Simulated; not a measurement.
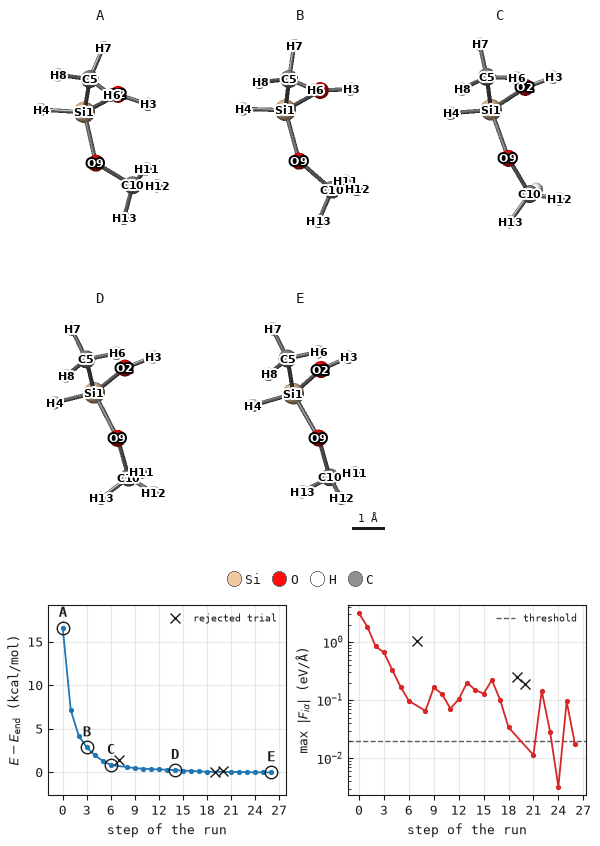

Frames of a relaxation of C2H8O2Si, marked on the history of the run. The picture is a ball-and-stick view, seen from a free direction.

The run prepares the start of a later molecular dynamics calculation, from a guessed geometry.

Computed with RHF/6-31G.

Input
```yaml
crystal:
  periodic: [false, false, false]
  atoms:
    - { symbol: Si, position_ang: [0.0, 0.0, 0.0] }
    - { symbol: O, position_ang: [0.0, 0.0, 1.68] }
    - { symbol: H, position_ang: [-0.9095, -0.2814, 2.0171] }
    - { symbol: H, position_ang: [1.3768, 0.0, -0.4862] }
    - { symbol: C, position_ang: [-0.8808, 1.5259, -0.6227] }
    - { symbol: H, position_ang: [-1.9334, 1.2723, -0.8671] }
    - { symbol: H, position_ang: [-0.8624, 2.3106, 0.1622] }
    - { symbol: H, position_ang: [-0.3704, 1.9025, -1.5336] }
    - { symbol: O, position_ang: [-0.7913, -1.3709, -0.5594] }
    - { symbol: C, position_ang: [-1.5365, -2.2685, 0.2501] }
    - { symbol: H, position_ang: [-1.2251, -2.1576, 1.3097] }
    - { symbol: H, position_ang: [-2.6187, -2.04, 0.1571] }
    - { symbol: H, position_ang: [-1.349, -3.3106, -0.083] }
basis:
  gaussian: { orbitals: "6-31G" }
hamiltonian:
  xc: hf
relax:
  f_tol: 0.02
  max_steps: 40
```

Launched with:
```bash
dft run input.yaml --threads 1 --pin off --max-ram 2048MiB --backend cpu --events-out ev --progress --plain --runs-dir out
```

Question: What happens along the run?

Answer: H12 moves most after the best rigid fit: 1.05 Å. By element the largest moves are H 1.05 Å, O 0.79 Å, C 0.30 Å, Si 0.29 Å. Some distances before and after: O2–H3 1.010 → 0.944 Å, C10–H11 1.110 → 1.083 Å, Si1–H4 1.460 → 1.484 Å, Si1–C5 1.869 → 1.885 Å. Among the angles between lasting bonds that change: Si1–O2–H3 109.5° → 132.3°, Si1–O9–C10 125.0° → 134.2°, O2–Si1–H4 109.5° → 103.8°. Among other motions, groups turn about O9–C10 by about 90°, Si1–O9 by about 75°, Si1–C5 by about 35°. Over 23 accepted moves (26 points after the start) the energy falls by 16.6 kcal/mol. Largest force component: 3.1 eV/Å at the start, 0.017 eV/Å at the end. The line search rejected the trial steps at points 7, 19, 20 of the run, counted from 0. The forces were under the threshold at step 21 (counted from 0), but the run went on from there. Cost: 46 s on 1 thread of Intel(R) Xeon(R) Platinum 8488C (Sapphire Rapids), on a shared host, peak memory 0.14 GiB. From step 0 to 3: H3 moves most (0.52 Å), energy −13.7 kcal/mol. From step 3 to 6: H7 moves most (0.46 Å), energy −2.01 kcal/mol. From step 6 to 14: H12 moves most (0.39 Å), energy −0.59 kcal/mol. From step 14 to 26: H atoms move most (0.51 Å), energy −0.26 kcal/mol.

Limits of the set-up: the basis has no polarisation functions, which atoms past neon need; Hartree-Fock leaves out electron correlation.
